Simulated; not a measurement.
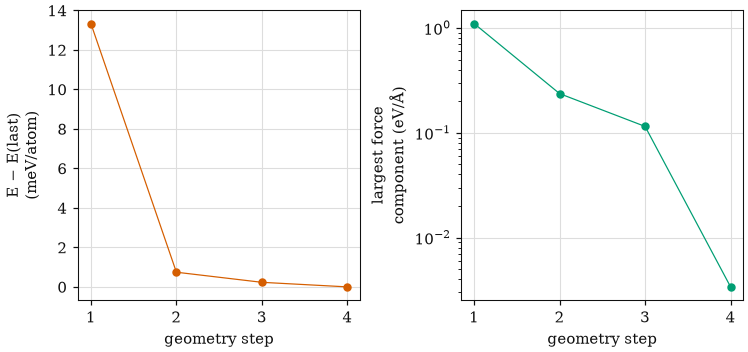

History of a geometry optimisation. Only the atoms move.

The run: GeH3 (4 atoms in the cell), by DFT PBEsol, scalar-relativistic, plane waves, PAW; cutoff 420 eV, 1×1×1 k-mesh, Gaussian smearing of 0.005 eV, collinear spins.

How did the optimisation end?

Answer. The optimisation met its thresholds at geometry 4, counting the start as the first. The energy fell by about 13 meV/atom from the first step to the last. The largest force component goes from about 1.1 eV/Å at the start to 3 × 10⁻³ eV/Å at the end.

The PBEsol relaxation behind this (4 atoms in its input) took 74 s (wall time) on 4 threads (processor not recorded). The program was a development build.
